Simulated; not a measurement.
# WC: from a guess to a relaxed structure

Aim: relax a trial structure of WC and see where it ends.

Program: an electronic-structure code. Level of theory: DFT PBE, scalar-relativistic, plane waves, PAW. These are calculated values, not measurements.

1 further run of the same task is left out (it didn't finish). Runs told in other sessions of the task aren't counted.

## (1) The structure to begin with

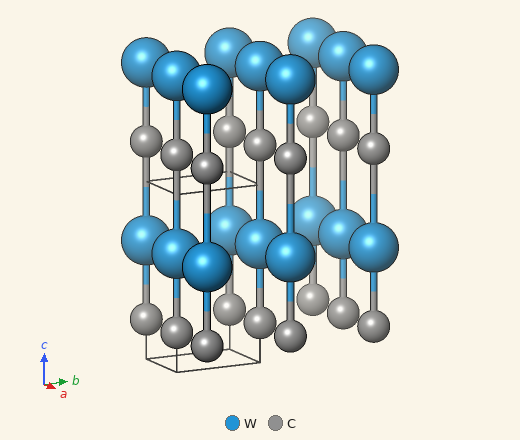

The starting structure, seen slightly off an axis (tungsten blue, carbon grey). 2×2×2 cells are drawn. Atoms on the faces are drawn again on the opposite ones.

Structure file:

```cif
data_structure
_symmetry_space_group_name_H-M 'P 1'
_symmetry_Int_Tables_number 1
_cell_length_a 2.9840
_cell_length_b 2.9840
_cell_length_c 4.5374
_cell_angle_alpha 90.000
_cell_angle_beta 90.000
_cell_angle_gamma 120.000
_cell_volume 34.99
loop_
_atom_site_label
_atom_site_type_symbol
_atom_site_fract_x
_atom_site_fract_y
_atom_site_fract_z
_atom_site_occupancy
W1 W 0.00000 0.00000 0.66812 1
C1 C 0.00000 0.00000 0.22424 1
```

Recipe of the guess: random cell by space group and Wyckoff sites (P6mm, No. 183). Its size is a rough estimate.

## (2) Probe: one point on a coarse mesh

input.yaml reads:

```yaml
crystal:
  lattice:
    - [2.98404924, 0.0, 0.0]
    - [-1.49202462, 2.58426245, 0.0]
    - [0.0, 0.0, 4.53741272]
  atoms:
    - { symbol: W, position: [0.0, 0.0, 0.66811859] }
    - { symbol: C, position: [0.0, 0.0, 0.22423689] }
basis:
  ecutwfc: 420
kpoints:
  mp_grid: { grid: [6, 6, 4] }
hamiltonian:
  xc: pbe
scf:
  occupations: { method: gaussian, width: 0.1 }
  lower_state_search: "off"
output:
  forces: true
  stress: true
  eigenvalues: true
```

On the command line:

```sh
$ dft run input.yaml --threads 1 --pin off --max-ram 2560MiB --backend cpu --events-out ev --progress --plain --runs-dir out
```

What it wrote, cut to the lines that bear on the results:

```text
Warning: RAYON_NUM_THREADS=1 ignored (pool sized by the plan → 1); use --threads N
[...]
Pseudopotentials: kind: paw
Pseudopotential: W, paw, valence charge 14, recommended cutoff 420 eV (normal), W.paw
Pseudopotential: C, paw, valence charge 4, recommended cutoff 420 eV (normal), C.paw
Functional definition: PBE
[...]
Crystal: 2 atoms, lattice volume = 34.991 Å³
Basis set: ecut = 420 eV, 651 PW (Γ), exchange–correlation on 40×40×64 points (8 copies of the dense FFT grid, shifted against one another)
Bands: 13, of which v1, the nominal top of the filled ones, is band 9 counted from 1 (8 counted from 0)
Symmetry: 12 space group operations
Space group: P6mm (ITA 183), of the structure as read, at distance tolerance 3.3e-5 Å
k-points: 21 of 144 (time reversal used)
[...]
SCF iter   1: F=—  HF=-10630.668037 eV  |F-HF|=—  |Δ(HF+E_count)|=         —  Δρ=1.90e-2  dr2=2.98e-1  ethr=1.77e-3  ⟨swp⟩=5.0  Hψ=1386  notcnv=0
[...]
SCF iter   7: F=-10630.636520 eV  HF=-10630.636520 eV  |F-HF|=2.10e-8  |Δ(HF+E_count)|=   3.37e-7  Δρ=9.83e-6  dr2=1.75e-8  ethr=5.56e-10  ⟨swp⟩=6.0  Hψ=1302  notcnv=0
[...]
SCF converged after 7 iterations
Free energy (F): -10630.636520 eV
[...]
E sigma→0 (E₀):  -10630.626448 eV
Entropy (-TS):   -0.020145 eV (-10.073 meV/atom)
Fermi energy:    10.245525 eV
[...]
--- Forces (eV/Å), atoms counted from 1 ---
  atom   1  W      0.00000000     0.00000000     0.44258299
  atom   2  C      0.00000000    -0.00000000    -0.44260679
[...]
--- Stress (GPa, compression-positive) ---
      -18.364602      -0.000000       0.000000
       -0.000000     -18.364602       0.000000
        0.000000       0.000000     -40.877797
  P = ⅓ Tr σ = -25.8690 GPa (-258.690 kbar)
--- Band table (eV; the first three rows and the last of 21) ---
  k-point 0: bands = ["-63.6598", "-27.9293", "-27.5276", "-27.5276", "-0.6786", "5.3117", "8.5304", "10.3311", "10.3311", "11.8237", "11.8237", "13.8108", "13.9559"]
[...]
```

Wall time 2.2 s (1 thread of AMD EPYC (Zen 3), shared host); peak memory 0.3 GiB.

From the probe: pressure -25.9 GPa, largest force 0.44 eV/Å, gap on this mesh none (metal). A cheap, loose relaxation comes first.

## (3) Coarse relaxation

Edit input.yaml of step 2 so:

```diff
@@ -21 +21,6 @@
   eigenvalues: true
+relax:
+  adjacent_minimum: "off"
+  f_tol: 0.04
+  max_steps: 70
+  cell: { stress_tol: 0.4 }
```

On the command line:

```sh
$ dft run input.yaml --threads 1 --pin off --max-ram 2560MiB --backend cpu --events-out ev --progress --plain --runs-dir out
```

What it wrote:

```text
Warning: RAYON_NUM_THREADS=1 ignored (pool sized by the plan → 1); use --threads N
Engine: dft, x86_64-unknown-linux-gnu
[... 4 set-up lines as earlier in the session ...]
  parameter kappa = 0.804
  parameter beta = 0.06672455060314922
  exchange = pbe_x(kappa = kappa, mu = beta*pi^2/3)
  correlation = pbe_c(beta = beta)
Crystal: 2 atoms, lattice volume = 34.991 Å³
Basis set: ecut = 420 eV, 651 PW (Γ), exchange–correlation on 40×40×64 points (8 copies of the dense FFT grid, shifted against one another)
Bands: 13, of which v1, the nominal top of the filled ones, is band 9 counted from 1 (8 counted from 0)
[... 2 set-up lines as earlier in the session ...]
k-points: 21 of 144 (time reversal used)
Non-local potential: W, projectors of the file, l = 0: 3, l = 1: 2, l = 2: 2, l = 3: 1
Non-local potential: C, projectors of the file, l = 0: 2, l = 1: 2, l = 2: 1
PAW form: soft (Blöchl's): semilocal exchange-correlation on the pseudo side does not see the compensation charge
PAW one-centre angular grid: W, 590 points (default); XC on 64 Gauss nodes
PAW one-centre angular grid: C, 110 points (default); XC on 64 Gauss nodes
Initial density: superposition of atomic densities (neutral atoms: chi_scale 0, normalization atom), corrected by the library's trained network
Initial wavefunctions: pseudopotential atomic-orbital guess
Functional: x = pbe(κ = 0.804, μ = 0.2195149727645171), c = pbe(β = 0.06672455060314922)
SCF iter   1: F=—  HF=-10630.668037 eV  |F-HF|=—  |Δ(HF+E_count)|=         —  Δρ=1.90e-2  dr2=2.98e-1  ethr=1.77e-3  ⟨swp⟩=5.0  Hψ=1386  notcnv=0
preconditioner: auto → none  [metal: Δε(μ)=0.007 eV  Ē_g=5.960 eV  σ=0.100 eV  W_gap=0.04  n_scr=8 (ndim 8)  ℏωp=19.9 eV  f_vac=0.000  D(μ)=4.11/eV (n_scr^D=54)  sad-step TF]
SCF iter   2: F=—  HF=-10630.650969 eV  |F-HF|=—  |Δ(HF+E_count)|=   1.71e-2  Δρ=1.30e-2  dr2=1.50e-1  ethr=1.66e-3  ⟨swp⟩=1.0  Hψ=441  notcnv=0
SCF iter   3: F=—  HF=-10630.636972 eV  |F-HF|=—  |Δ(HF+E_count)|=   1.40e-2  Δρ=3.24e-3  dr2=7.18e-3  ethr=8.36e-4  ⟨swp⟩=1.1  Hψ=274  notcnv=0
SCF iter   4: F=—  HF=-10630.636853 eV  |F-HF|=—  |Δ(HF+E_count)|=   1.18e-4  Δρ=1.20e-3  dr2=1.34e-3  ethr=3.99e-5  ⟨swp⟩=2.0  Hψ=348  notcnv=0
SCF iter   5: F=—  HF=-10630.636497 eV  |F-HF|=—  |Δ(HF+E_count)|=   3.57e-4  Δρ=4.10e-4  dr2=6.00e-5  ethr=7.42e-6  ⟨swp⟩=2.1  Hψ=382  notcnv=0
SCF iter   6: F=—  HF=-10630.636520 eV  |F-HF|=—  |Δ(HF+E_count)|=   2.32e-5  Δρ=5.59e-5  dr2=6.75e-7  ethr=3.33e-7  ⟨swp⟩=2.0  Hψ=370  notcnv=0  defer=1
SCF iter   7: F=-10630.636520 eV  HF=-10630.636520 eV  |F-HF|=2.10e-8  |Δ(HF+E_count)|=   3.37e-7  Δρ=9.83e-6  dr2=1.75e-8  ethr=5.56e-10  ⟨swp⟩=6.0  Hψ=1303  notcnv=0
SCF 1 converged in 7 iterations: F = -10630.636520 eV  dr2 = 1.75e-8
relax step   1: F+E_penalty+E_count = -10630.63652031 eV  Δ(F+E_penalty+E_count) = +0.000e0 eV  max|allowed force component| = 4.426e-1 eV/Å  Δτ_max = 0.0000 Å  P = -25.869 GPa  Ω = 34.991 Å³  (7 SCF iters, dr2 threshold 1.00e-7 eV, accepted)
Crystal: 2 atoms, lattice volume = 31.542 Å³
Basis set: ecut = 420 eV, 627 PW (Γ), exchange–correlation on 40×40×64 points (8 copies of the dense FFT grid, shifted against one another)
Initial density: handed on by an earlier stage of this run
Initial wavefunctions: those handed on with the density
iter 1 solved again at ethr=1.48e-4 eV; its pass at ethr=3.10e-3 eV (dr2=2.66e-2 eV) is discarded
SCF iter   1: F=—  HF=-10631.261885 eV  |F-HF|=—  |Δ(HF+E_count)|=         —  Δρ=1.03e-2  dr2=2.66e-2  ethr=1.48e-4  ⟨swp⟩=1.0  Hψ=1963  notcnv=0
preconditioner: auto → none  [insulator: Δε(μ)=0.114 eV  Ē_g=6.471 eV  σ=0.100 eV  W_gap=0.58  n_scr=2 (ndim 8)  ℏωp=20.9 eV  f_vac=0.000  D(μ)=3.33/eV (n_scr^D=42)  ε∞_Penn≈11.4]
SCF iter   2: F=—  HF=-10631.257625 eV  |F-HF|=—  |Δ(HF+E_count)|=   4.26e-3  Δρ=4.48e-3  dr2=3.57e-3  ethr=1.48e-4  ⟨swp⟩=2.0  Hψ=365  notcnv=0
SCF iter   3: F=—  HF=-10631.257440 eV  |F-HF|=—  |Δ(HF+E_count)|=   1.86e-4  Δρ=1.31e-3  dr2=6.55e-4  ethr=1.98e-5  ⟨swp⟩=2.1  Hψ=356  notcnv=0
SCF iter   4: F=—  HF=-10631.257353 eV  |F-HF|=—  |Δ(HF+E_count)|=   8.70e-5  Δρ=4.27e-4  dr2=6.54e-5  ethr=3.64e-6  ⟨swp⟩=2.1  Hψ=377  notcnv=0
SCF iter   5: F=—  HF=-10631.257346 eV  |F-HF|=—  |Δ(HF+E_count)|=   7.05e-6  Δρ=1.02e-4  dr2=2.25e-6  ethr=3.63e-7  ⟨swp⟩=2.4  Hψ=377  notcnv=0
SCF iter   6: F=—  HF=-10631.257346 eV  |F-HF|=—  |Δ(HF+E_count)|=   2.84e-7  Δρ=3.30e-5  dr2=3.02e-7  ethr=1.25e-8  ⟨swp⟩=2.1  Hψ=374  notcnv=0
SCF iter   7: F=-10631.257346 eV  HF=-10631.257346 eV  |F-HF|=1.19e-9  |Δ(HF+E_count)|=   9.25e-8  Δρ=4.23e-6  dr2=1.93e-9  ethr=1.11e-9  ⟨swp⟩=4.7  Hψ=1022  notcnv=0
SCF 2 converged in 7 iterations: F = -10631.257346 eV  dr2 = 1.93e-9
relax step   2: F+E_penalty+E_count = -10631.25734608 eV  Δ(F+E_penalty+E_count) = -6.208e-1 eV  max|allowed force component| = 1.362e0 eV/Å  Δτ_max = 0.0383 Å  P = -17.588 GPa  Ω = 31.542 Å³  energy of the carried Pulay correction = +3.638e-3 eV  (7 SCF iters, dr2 threshold 2.00e-7 eV, accepted)
Crystal: 2 atoms, lattice volume = 28.913 Å³
Basis set: ecut = 420 eV, 565 PW (Γ), exchange–correlation on 40×40×64 points (8 copies of the dense FFT grid, shifted against one another)
iter 1 solved again at ethr=6.31e-4 eV; its pass at ethr=3.10e-3 eV (dr2=1.14e-1 eV) is discarded
SCF iter   1: F=—  HF=-10631.707367 eV  |F-HF|=—  |Δ(HF+E_count)|=         —  Δρ=1.81e-2  dr2=1.15e-1  ethr=6.31e-4  ⟨swp⟩=1.0  Hψ=1834  notcnv=0
preconditioner: auto → none  [insulator: Δε(μ)=0.162 eV  Ē_g=6.957 eV  σ=0.100 eV  W_gap=0.70  n_scr=2 (ndim 8)  ℏωp=21.8 eV  f_vac=0.000  D(μ)=2.64/eV (n_scr^D=34)  ε∞_Penn≈10.9]
SCF iter   2: F=—  HF=-10631.685298 eV  |F-HF|=—  |Δ(HF+E_count)|=   2.21e-2  Δρ=7.52e-3  dr2=1.14e-2  ethr=6.31e-4  ⟨swp⟩=2.0  Hψ=443  notcnv=0
SCF iter   3: F=—  HF=-10631.683931 eV  |F-HF|=—  |Δ(HF+E_count)|=   1.37e-3  Δρ=3.40e-3  dr2=1.86e-3  ethr=6.36e-5  ⟨swp⟩=2.0  Hψ=356  notcnv=0
SCF iter   4: F=—  HF=-10631.683842 eV  |F-HF|=—  |Δ(HF+E_count)|=   8.97e-5  Δρ=7.85e-4  dr2=9.59e-5  ethr=1.03e-5  ⟨swp⟩=2.1  Hψ=368  notcnv=0
SCF iter   5: F=—  HF=-10631.683857 eV  |F-HF|=—  |Δ(HF+E_count)|=   1.50e-5  Δρ=1.33e-4  dr2=2.46e-6  ethr=5.33e-7  ⟨swp⟩=2.0  Hψ=317  notcnv=0
SCF iter   6: F=-10631.683858 eV  HF=-10631.683858 eV  |F-HF|=1.94e-9  |Δ(HF+E_count)|=   1.49e-6  Δρ=2.08e-5  dr2=8.86e-8  ethr=1.11e-9  ⟨swp⟩=6.3  Hψ=1344  notcnv=0
SCF 3 converged in 6 iterations: F = -10631.683858 eV  dr2 = 8.86e-8
relax step   3: F+E_penalty+E_count = -10631.68385827 eV  Δ(F+E_penalty+E_count) = -4.265e-1 eV  max|allowed force component| = 3.639e-1 eV/Å  Δτ_max = 0.0772 Å  P = -5.699 GPa  Ω = 28.913 Å³  energy of the carried Pulay correction = +6.677e-3 eV  (6 SCF iters, dr2 threshold 2.00e-7 eV, accepted)
Crystal: 2 atoms, lattice volume = 28.176 Å³
iter 1 solved again at ethr=7.38e-5 eV; its pass at ethr=3.10e-3 eV (dr2=1.33e-2 eV) is discarded
SCF iter   1: F=—  HF=-10631.705368 eV  |F-HF|=—  |Δ(HF+E_count)|=         —  Δρ=5.41e-3  dr2=1.31e-2  ethr=7.38e-5  ⟨swp⟩=1.0  Hψ=1707  notcnv=0
preconditioner: auto → none  [insulator: Δε(μ)=0.125 eV  Ē_g=7.110 eV  σ=0.100 eV  W_gap=0.62  n_scr=2 (ndim 8)  ℏωp=22.1 eV  f_vac=0.000  D(μ)=2.76/eV (n_scr^D=34)  ε∞_Penn≈10.7]
SCF iter   2: F=—  HF=-10631.703059 eV  |F-HF|=—  |Δ(HF+E_count)|=   2.31e-3  Δρ=1.90e-3  dr2=1.00e-3  ethr=7.28e-5  ⟨swp⟩=1.9  Hψ=353  notcnv=0
SCF iter   3: F=—  HF=-10631.702898 eV  |F-HF|=—  |Δ(HF+E_count)|=   1.61e-4  Δρ=6.96e-4  dr2=1.50e-4  ethr=5.56e-6  ⟨swp⟩=2.2  Hψ=362  notcnv=0
SCF iter   4: F=—  HF=-10631.702879 eV  |F-HF|=—  |Δ(HF+E_count)|=   1.87e-5  Δρ=1.94e-4  dr2=1.00e-5  ethr=8.31e-7  ⟨swp⟩=2.1  Hψ=365  notcnv=0
SCF iter   5: F=—  HF=-10631.702880 eV  |F-HF|=—  |Δ(HF+E_count)|=   5.17e-7  Δρ=5.09e-5  dr2=3.21e-7  ethr=5.58e-8  ⟨swp⟩=2.2  Hψ=371  notcnv=0
SCF iter   6: F=-10631.702880 eV  HF=-10631.702880 eV  |F-HF|=1.73e-9  |Δ(HF+E_count)|=   2.60e-7  Δρ=6.70e-6  dr2=8.55e-9  ethr=1.11e-9  ⟨swp⟩=5.7  Hψ=1192  notcnv=0
SCF 4 converged in 6 iterations: F = -10631.702880 eV  dr2 = 8.55e-9
relax step   4: F+E_penalty+E_count = -10631.70288001 eV  Δ(F+E_penalty+E_count) = -1.902e-2 eV  max|allowed force component| = 1.105e-3 eV/Å  Δτ_max = 0.0117 Å  P = +0.045 GPa  Ω = 28.176 Å³  energy of the carried Pulay correction = +7.574e-3 eV  (6 SCF iters, dr2 threshold 2.00e-7 eV, accepted)
Crystal: 2 atoms, lattice volume = 28.111 Å³
iter 1 solved again at ethr=2.43e-5 eV; its pass at ethr=3.10e-3 eV (dr2=4.37e-3 eV) is discarded
SCF iter   1: F=—  HF=-10631.704267 eV  |F-HF|=—  |Δ(HF+E_count)|=         —  Δρ=2.66e-3  dr2=4.84e-3  ethr=2.43e-5  ⟨swp⟩=2.1  Hψ=1695  notcnv=0
preconditioner: auto → none  [metal: Δε(μ)=0.032 eV  Ē_g=7.105 eV  σ=0.100 eV  W_gap=0.18  n_scr=2 (ndim 8)  ℏωp=22.1 eV  f_vac=0.000  D(μ)=2.90/eV (n_scr^D=34)]
SCF iter   2: F=—  HF=-10631.703666 eV  |F-HF|=—  |Δ(HF+E_count)|=   6.01e-4  Δρ=4.76e-4  dr2=6.36e-5  ethr=2.43e-5  ⟨swp⟩=1.0  Hψ=273  notcnv=0
SCF iter   3: F=—  HF=-10631.703640 eV  |F-HF|=—  |Δ(HF+E_count)|=   2.60e-5  Δρ=3.13e-4  dr2=3.73e-5  ethr=3.54e-7  ⟨swp⟩=2.4  Hψ=419  notcnv=0
SCF iter   4: F=—  HF=-10631.703637 eV  |F-HF|=—  |Δ(HF+E_count)|=   3.41e-6  Δρ=8.69e-5  dr2=3.30e-6  ethr=2.07e-7  ⟨swp⟩=2.0  Hψ=335  notcnv=0
iter 5 did not close the SCF: its close was put off for the readings that it lacked (scf_convergence_deferred on its scf_iter line)
SCF iter   5: F=-10631.703636 eV  HF=-10631.703636 eV  |F-HF|=1.37e-7  |Δ(HF+E_count)|=   4.68e-7  Δρ=2.20e-5  dr2=1.84e-7  ethr=1.83e-8  ⟨swp⟩=1.7  Hψ=309  notcnv=0
SCF iter   6: F=-10631.703636 eV  HF=-10631.703636 eV  |F-HF|=9.68e-9  |Δ(HF+E_count)|=   1.18e-8  Δρ=4.71e-6  dr2=1.30e-8  ethr=1.02e-9  ⟨swp⟩=2.7  Hψ=968  notcnv=0
SCF 5 converged in 6 iterations: F = -10631.703636 eV  dr2 = 1.30e-8
relax step   5: F+E_penalty+E_count = -10631.70363645 eV  Δ(F+E_penalty+E_count) = -7.564e-4 eV  max|allowed force component| = 3.400e-3 eV/Å  Δτ_max = 0.0001 Å  P = -0.043 GPa  Ω = 28.111 Å³  energy of the carried Pulay correction = +7.655e-3 eV  (6 SCF iters, dr2 threshold 2.00e-7 eV, accepted)
Basis set: ecut = 420 eV, 565 PW (Γ), exchange–correlation on 40×40×60 points (8 copies of the dense FFT grid, shifted against one another)
Initial wavefunctions: pseudopotential atomic-orbital guess (no wavefunctions were taken with the density)
iter 1 solved again at ethr=9.97e-8 eV; its pass at ethr=3.10e-3 eV (dr2=1.79e-5 eV) is discarded
SCF iter   1: F=—  HF=-10631.699924 eV  |F-HF|=—  |Δ(HF+E_count)|=         —  Δρ=5.39e-4  dr2=1.39e-5  ethr=9.97e-8  ⟨swp⟩=3.0  Hψ=2126  notcnv=0
preconditioner: auto → none  [metal: Δε(μ)=0.063 eV  Ē_g=7.110 eV  σ=0.100 eV  W_gap=0.34  n_scr=2 (ndim 8)  ℏωp=22.1 eV  f_vac=0.000  D(μ)=2.82/eV (n_scr^D=34)]
SCF iter   2: F=—  HF=-10631.699947 eV  |F-HF|=—  |Δ(HF+E_count)|=   2.30e-5  Δρ=2.63e-4  dr2=2.43e-6  ethr=7.74e-8  ⟨swp⟩=1.4  Hψ=315  notcnv=0
SCF iter   3: F=—  HF=-10631.699951 eV  |F-HF|=—  |Δ(HF+E_count)|=   4.47e-6  Δρ=3.24e-5  dr2=1.13e-7  ethr=1.35e-8  ⟨swp⟩=2.6  Hψ=457  notcnv=0
SCF iter   4: F=—  HF=-10631.699953 eV  |F-HF|=—  |Δ(HF+E_count)|=   1.81e-6  Δρ=6.58e-6  dr2=7.13e-9  ethr=6.30e-10  ⟨swp⟩=2.7  Hψ=415  notcnv=0
iter 5 did not close the SCF: its close was put off for the readings that it lacked (scf_convergence_deferred on its scf_iter line)
SCF iter   5: F=-10631.699953 eV  HF=-10631.699953 eV  |F-HF|=7.68e-10  |Δ(HF+E_count)|=   2.08e-9  Δρ=1.55e-6  dr2=1.06e-9  ethr=3.96e-11  ⟨swp⟩=2.1  Hψ=399  notcnv=0
SCF iter   6: F=-10631.699953 eV  HF=-10631.699953 eV  |F-HF|=1.46e-11  |Δ(HF+E_count)|=  2.46e-10  Δρ=3.86e-7  dr2=3.13e-11  ethr=5.90e-12  ⟨swp⟩=2.6  Hψ=966  notcnv=0
SCF 6 converged in 6 iterations: F = -10631.699953 eV  dr2 = 3.13e-11
relax step   6: F+E_penalty+E_count = -10631.69995323 eV  Δ(F+E_penalty+E_count) = +3.683e-3 eV  max|allowed force component| = 3.271e-3 eV/Å  Δτ_max = 0.0000 Å  P = -0.209 GPa  Ω = 28.111 Å³  stress off target by 2.35e-1 GPa  SCF on the basis re-selected at this cell (its energy is not comparable with the rows above)  (6 SCF iters)
basis re-selected at this cell: Δ(F+E_penalty+E_count) = +3.683e-3 eV, ΔP = -0.166 GPa vs the last step (what re-selecting the basis moved, of the pressure what is left beyond the Pulay correction that the steps carried, after the strain that the cell walked since its last selection, with what the two solves' SCF thresholds leave and, on support functions, any second-order correction that the steps lacked; it is no measure of the basis error at this ecutwfc). The dense FFT grid was sized anew with the basis: this SCF ran on 20×20×30 points, the steps before it on 20×20×32, so part of this shift can come from that change (see relax.cell in the input reference). This SCF's stress stands 2.35e-1 GPa from its target on what of the cell is left free (relax.cell.stress_tol is 4.00e-1 GPa) and its largest allowed force component is 3.27e-3 eV/Å (relax.f_tol is 4.00e-2 eV/Å): within both
SCF converged after 6 iterations
Free energy (F): -10631.699953 eV
Harris-Foulkes:  -10631.699953 eV  (|F-HF|=1.46e-11)
Internal energy: -10631.685857 eV  (E = F + TS)
E sigma→0 (E₀):  -10631.692905 eV
Entropy (-TS):   -0.014096 eV (-7.048 meV/atom)
Fermi energy:    13.877974 eV
--- Per-component energies (eV) ---
  E_band       = -163.558428
  E_kinetic    = 528.544422
  E_local      = -1006.270472  (includes V_loc(G=0)·N_el)
  E_nonlocal   = 29.642676
  E_hartree    = 354.043046
  E_xc         = -311.516202
  E_vxc        = -293.657236  (∫ρ·V_xc dr)
  E_paw        = -8660.426790  (= ΣΔE_a)
  E_vpaw       = -129.903774  (= ΣTr[D̂ρ^β])
  E_aug_tail   = -0.000047  (compensation charges beyond the density's cutoff)
  E_ewald      = -1565.702492
  E_smearing   = -0.014096  (= −TS)
  E_closure    = 0.000000  (closes the sum)
  Σ components = -10631.699953   (vs F -10631.699953, Δ=0.00e0)
--- Forces (eV/Å), atoms counted from 1 ---
  atom   1  W     -0.00000000     0.00000000    -0.00327095
  atom   2  C      0.00000000    -0.00000000     0.00327025
  max |Σ_I F_I| component: 6.98e-7 eV/Å
--- Stress (GPa, compression-positive) ---
       -0.235437      -0.000000      -0.000000
       -0.000000      -0.235437      -0.000000
        0.000000      -0.000000      -0.156395
  P = ⅓ Tr σ = -0.2091 GPa (-2.091 kbar)
--- Band table (eV; the first three rows and the last of 21) ---
  k-point 0: bands = ["-59.6349", "-24.0240", "-23.4182", "-23.4182", "1.5677", "8.3853", "12.3108", "13.9152", "13.9152", "16.8250", "16.8250", "16.9376", "16.9376"]
  k-point 1: bands = ["-59.6349", "-24.0316", "-23.4176", "-23.4176", "2.2928", "8.1421", "10.1831", "13.9357", "13.9357", "15.0910", "15.0910", "19.2552", "19.2552"]
  k-point 2: bands = ["-59.6350", "-24.0392", "-23.4169", "-23.4169", "3.4651", "6.9401", "9.0907", "13.9564", "13.9564", "14.4502", "14.4502", "20.5818", "20.5818"]
  k-point 20: bands = ["-59.5463", "-24.0747", "-24.0747", "-23.8791", "6.5759", "9.3331", "9.8946", "9.8946", "13.0531", "13.0531", "18.2287", "18.2287", "20.7220"]
--- Relaxed structure (5 steps of the walk, 5 accepted, 1 SCFs on fresh bases) ---
  F+E_penalty+E_count = -10631.69995323 eV   max|allowed force component| = 3.271e-3 eV/Å   (the final SCF, on the basis selected at the relaxed cell)
  cell:  # Å, volume = 28.1105 Å³
    - [2.8289315561839534, 3.160748766533361e-34, 2.3427983638855043e-34]
    - [-1.4144657780919767, 2.449926593222749, -2.1858606314774854e-34]
    - [3.5623551213726583e-34, 0.0, 4.055958585037256]
  atoms:
    - { symbol: W, position: [-1.6807506036835676e-37, 0.0, 0.6961981773279599] }
    - { symbol: C, position: [1.6807506036836745e-37, 0.0, 0.19615730267204015] }
```

Wall time 14 s (1 thread of AMD EPYC (Zen 3), shared host); peak memory 0.32 GiB.

Step by step:

| step | E - E(step 1) (eV/cell) | largest force component (eV/Å) | pressure (GPa) | volume (Å³) |
| --- | --- | --- | --- | --- |
| 1 | 0.0000 | 0.4426 | -25.87 | 34.99 |
| 2 | -0.6208 | 1.3617 | -17.59 | 31.54 |
| 3 | -1.0473 | 0.3639 | -5.70 | 28.91 |
| 4 | -1.0664 | 0.0011 | 0.04 | 28.18 |
| 5 | -1.0671 | 0.0034 | -0.04 | 28.11 |
| 6 | -1.0634 | 0.0033 | -0.21 | 28.11 |

Step 1 is the start. Step 6 repeats the geometry before it on a plane-wave basis chosen anew for that cell, so its energy need not be comparable with the rows above.

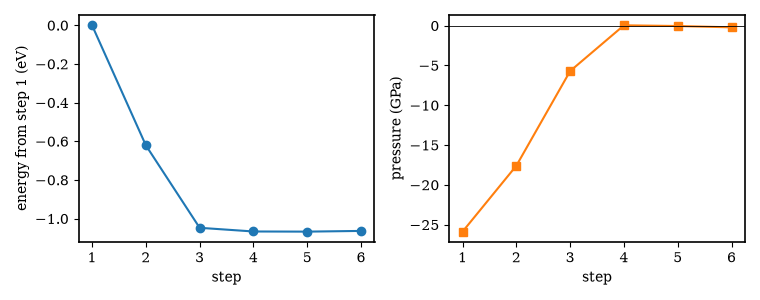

Energy and pressure along the relaxation.

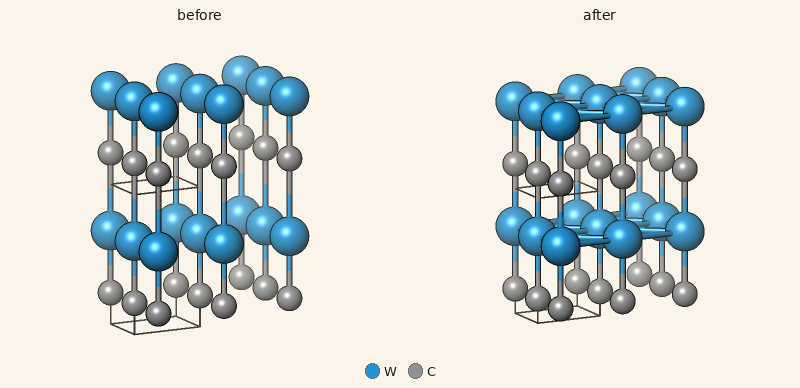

The structure before (left) and after (right) the relaxation, drawn at the same scale.

|  | before | after | change |
| --- | --- | --- | --- |
| a (Å) | 2.984 | 2.829 | -5.2 % |
| b (Å) | 2.984 | 2.829 | -5.2 % |
| c (Å) | 4.537 | 4.056 | -10.6 % |
| volume (Å³/atom) | 17.50 | 14.06 | -19.7 % |
| shortest distance (Å) | 2.014 | 2.028 | +0.7 % |
| space group (0.01 Å) | P6mm | P6/mmm | changed |

[end of part 1 of 2]
